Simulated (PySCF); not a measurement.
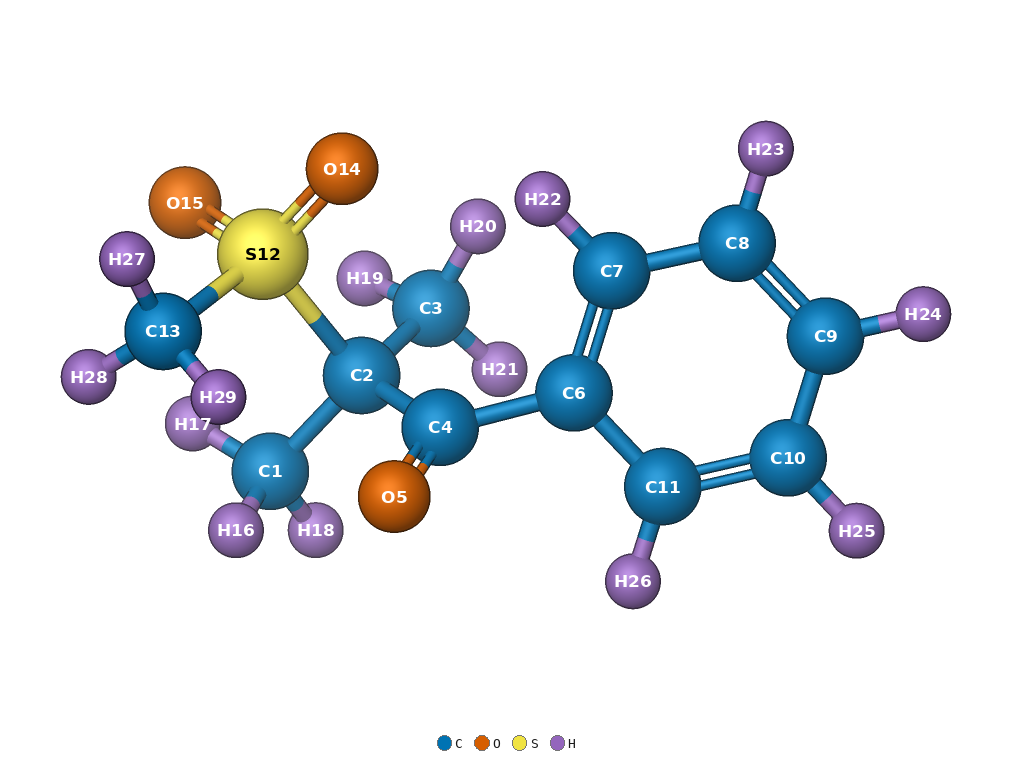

The geometry was computed by an optimisation with GFN2-xTB. No frequency run is at hand to confirm it as a minimum. Method: delta-SCF UKS SCAN, pcX-2 on the ionised atom, pcseg-1 elsewhere, spin-free X2C (atomic blocks) (PySCF 2.14.0).

Give the core-electron binding energies (to vacuum; p and d levels without spin–orbit splitting) of O5 1s, C10 1s, S12 1s, S12 2p.

| atom | level | binding energy (eV) |
| --- | --- | --- |
| O5 | 1s | 537.5 |
| C10 | 1s | 290.3 |
| S12 | 1s | 2482.2 |
| S12 | 2p | 173.8 |

Time and hardware: the PySCF run behind this (29 atoms in its input) took 2.9 min of wall time on one thread of Intel Xeon Platinum 8488C, with a peak memory of 0.69 GiB. The host was shared with other jobs, which can slow a run.
